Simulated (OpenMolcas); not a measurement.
# CH3FSn (SMILES [CH3][Sn][F]): levels of theory compared

We compute a comparison of 3 runs (PBE/def2-SVP, MP2/def2-SVP, MP2/def2-TZVP) of CH3FSn. 

The calculation is run with OpenMolcas 26.06.

## Step 1: The structure to begin with

The species is CH3FSn (6 atoms), meant as a singlet with charge 0. As SMILES, `[CH3][Sn][F]`. The coordinates come from a PBE0-D4/def2-TZVP relaxation.

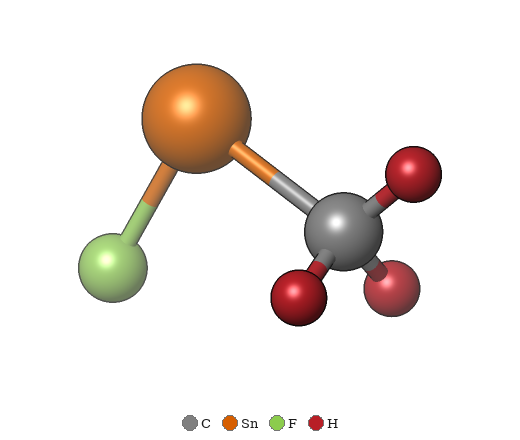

Viewed from a chosen angle; carbon grey, tin orange, fluorine green, hydrogen red.

## Step 2: Energy and forces at PBE/def2-SVP (core potential) (run 1)

Input file mol.xyz:

```xyz
6

C     -0.389800     0.421200    -0.282900
Sn     0.257100    -0.620500     1.513600
F      1.621600    -1.634100     0.554100
H     -0.684900    -0.317800    -1.033900
H      0.458100     0.979400    -0.691900
H     -1.220000     1.107700    -0.105200
```

Input file calc.input:

```
* CH3FSn Kohn-Sham DFT

&GATEWAY
 BasLib = $CurrDir
 Coord = mol.xyz
 Basis = def2-SVP
 Group = NoSym

&SEWARD
 GridInput
 Grid=UltraFine
 End of Grid

&SCF
 KSDFT = PBE
 Thresholds = 1e-10 1e-07 1e-07 1e-05
 PrOrbitals = 1 1

&ALASKA
```

The basis set def2-SVP is read from a file made from the Basis Set Exchange's data (not shown).

On the command line:

```
$ export MOLCAS_MEM=1860
$ pymolcas calc.input > calc.log
```

The program printed:

```text
--- Start Module: gateway ---
[...]
--- Stop Module: gateway /rc=_RC_ALL_IS_WELL_ ---
[...]
      Basis functions           69
[...]
--- Start Module: scf ---
[...]
       Convergence after  19 Iterations
[...]
::    Total KS-DFT energy                            -353.8090904537
[...]
      Total spin, S                                     0.0000000000
[...]
      Total electronic charge=   40.000000
      Total            charge=   -0.000000
[...]
      Dipole Moment (debye):
      Origin of the operator (angstrom)=    0.3606   -0.6406    1.2134
                   X= -1.6568E+00               Y=  1.3238E+00               Z=  8.0251E-01           Total=  2.2675E+00
      Quadrupole Moment (debye*angstrom):
[...]
--- Stop Module: scf /rc=_RC_ALL_IS_WELL_ ---
[...]
--- Start Module: alaska ---
[...]
 *              Molecular gradients               *
 **************************************************
  Irreducible representation: a
 ------------------------------------------------------------------------------------------
                              X                       Y                       Z
 ------------------------------------------------------------------------------------------
  C1                3.98318748627613E-04    2.30602365586030E-04   -2.24757478940507E-03
  SN2               7.35472599253928E-03   -2.97250286328365E-03   -1.52334099161990E-02
  F3               -1.06534906851046E-02    8.01904942905907E-03    7.10254927848464E-03
  H4                2.84814163081082E-03    7.17177640945943E-03    7.61917896479458E-03
  H5               -8.27620581203492E-03   -5.48098954335297E-03    4.24847962728814E-03
  H6                8.32851012506852E-03   -6.96793579749100E-03   -1.48922316488748E-03
 ------------------------------------------------------------------------------------------
--- Stop Module: alaska /rc=_RC_ALL_IS_WELL_ ---
[...]
```

Wall time 22 s (1 thread of Arm Neoverse V1, shared host); peak memory 0.41 GiB.

## Step 3: The energy at MP2/def2-SVP (core potential) (run 2)

Input file job.input:

```
>>> EXPORT MOLCAS_PRINT=2
&GATEWAY
BasLib
$CurrDir
Coord
6
angstrom
C       -0.389800       0.421200      -0.282900
Sn       0.257100      -0.620500       1.513600
F        1.621600      -1.634100       0.554100
H       -0.684900      -0.317800      -1.033900
H        0.458100       0.979400      -0.691900
H       -1.220000       1.107700      -0.105200
Basis
def2-SVP
Group
NoSym
&SEWARD
&SCF
Thresholds
1e-10 1e-07 1e-07 1e-05
PrOrbitals
1 2
&MBPT2
Frozen
6
```

The basis set def2-SVP is read from a file made from the Basis Set Exchange's data (not shown).

On the command line:

```
$ export MOLCAS_MEM=1860
$ pymolcas job.input > job.log
```

The program printed:

```text
--- Start Module: gateway ---
[...]
--- Stop Module: gateway /rc=_RC_ALL_IS_WELL_ ---
[...]
      Basis functions           69
[...]
--- Start Module: scf ---
[...]
       Convergence after  14 Iterations
[...]
::    Total SCF energy                               -352.3101168646
[...]
      Total spin, S                                     0.0000000000
[...]
      Total electronic charge=   40.000000
      Total            charge=   -0.000000
[...]
      Dipole Moment (debye):
      Origin of the operator (angstrom)=    0.3606   -0.6406    1.2134
                   X= -2.1767E+00               Y=  1.7269E+00               Z=  1.0925E+00           Total=  2.9856E+00
      Quadrupole Moment (debye*angstrom):
[...]
--- Stop Module: scf /rc=_RC_ALL_IS_WELL_ ---
[...]
--- Start Module: mbpt2 ---
[...]
WARNING!
Default frozen orbitals as non valence orbitals is overwritten by user input.
Default values:   2
[...]
       Reference weight ( Cref**2 )         =        0.88062
::    Total MBPT2 energy                             -352.7356916965
[...]
      Total MBPT2 calculations                           0.14      0.16
--- Stop Module: mbpt2 /rc=_RC_ALL_IS_WELL_ ---
[...]
```

It took 3.9 s on 1 thread of Arm Neoverse V1, shared host; peak memory 0.41 GiB.

## Step 4: The energy at MP2/def2-TZVP (core potential) (run 3)

Input file calc.input:

```
* CH3FSn MP2
>>> EXPORT MOLCAS_PRINT=2
&gateway
baslib=$CurrDir
basisset
C.def2-TZVP....
C1 -0.389800 0.421200 -0.282900 angstrom
End of Basis
basisset
Sn.def2-TZVP....
Sn2 0.257100 -0.620500 1.513600 angstrom
End of Basis
basisset
F.def2-TZVP....
F3 1.621600 -1.634100 0.554100 angstrom
End of Basis
basisset
H.def2-TZVP....
H4 -0.684900 -0.317800 -1.033900 angstrom
H5 0.458100 0.979400 -0.691900 angstrom
H6 -1.220000 1.107700 -0.105200 angstrom
End of Basis
&seward
&scf
thresholds=1e-10 1e-07 1e-07 1e-05
prorbitals=1
&mbpt2
frozen=6
```

The basis set def2-TZVP is read from a file made from the Basis Set Exchange's data (not shown).

On the command line:

```
$ export MOLCAS_MEM=1860
$ pymolcas calc.input > calc.log
```

The program printed:

```text
--- Start Module: gateway ---
[...]
--- Stop Module: gateway /rc=_RC_ALL_IS_WELL_ ---
[...]
      Basis functions          130
[...]
--- Start Module: scf ---
[...]
       Convergence after  14 Iterations
[...]
::    Total SCF energy                               -352.4949512632
[...]
      Total spin, S                                     0.0000000000
[...]
      Total electronic charge=   40.000000
      Total            charge=   -0.000000
[...]
      Dipole Moment (debye):
      Origin of the operator (angstrom)=    0.3606   -0.6406    1.2134
                   X= -2.1860E+00               Y=  1.7317E+00               Z=  1.1049E+00           Total=  2.9997E+00
      Quadrupole Moment (debye*angstrom):
[...]
--- Stop Module: scf /rc=_RC_ALL_IS_WELL_ ---
[...]
--- Start Module: mbpt2 ---
[...]
WARNING!
Default frozen orbitals as non valence orbitals is overwritten by user input.
Default values:   2
[...]
       Reference weight ( Cref**2 )         =        0.83916
::    Total MBPT2 energy                             -353.2271586591
[...]
      Total MBPT2 calculations                           1.09      1.23
--- Stop Module: mbpt2 /rc=_RC_ALL_IS_WELL_ ---
[...]
```

Run time: 25 s. Hardware: 1 thread of Arm Neoverse V1, shared host; peak memory 0.91 GiB.

## Step 5: All runs side by side

```csv
run,level,task,integration grid,energy (Eh),dipole moment (D) of the reference,HOMO energy (eV),LUMO energy (eV),wall time
1,PBE/def2-SVP (core potential),gradient,UltraFine,-353.809090,2.27,-5.43,-3.09,22 s
2,MP2/def2-SVP (core potential),energy,–,-352.735692,2.99,-8.89,0.32,3.9 s
3,MP2/def2-TZVP (core potential),energy,–,-353.227159,3.00,-8.94,0.14,25 s
```

## Step 6: What came out

| quantity | value |
| --- | --- |
| run 3: total energy | -353.22716 Eh |
| run 3: dipole moment (mean-field density) | 3.00 D |
| run 3: HOMO energy (Hartree–Fock orbitals) | -8.94 eV |
| run 3: LUMO energy (Hartree–Fock orbitals) | 0.14 eV |
| run 3: HOMO–LUMO gap (Hartree–Fock orbitals) | 9.08 eV |
| run 3: correlation energy (6 core orbitals frozen) | -732.2 mEh |

All runs together took 51 s, the longest 25 s.
